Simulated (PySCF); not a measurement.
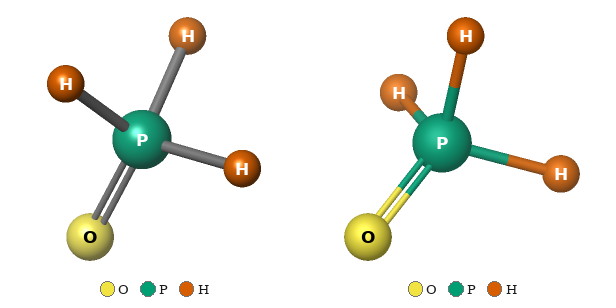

Figure drawn from computed geometries.

The same structure drawn twice, from different directions.

Identify the structure.

Formula H₃OP. SMILES: `O=[PH3]`. This geometry has C3v symmetry. Coordination: 1 P tetrahedral.

Timing: the PBE0-D3(BJ)/def2-SVP geometry optimisation behind this (5 atoms in its input) took 2.2 s (wall time) on one thread of Arm Neoverse V1, with a peak memory of 0.26 GiB. The host was shared with other jobs.
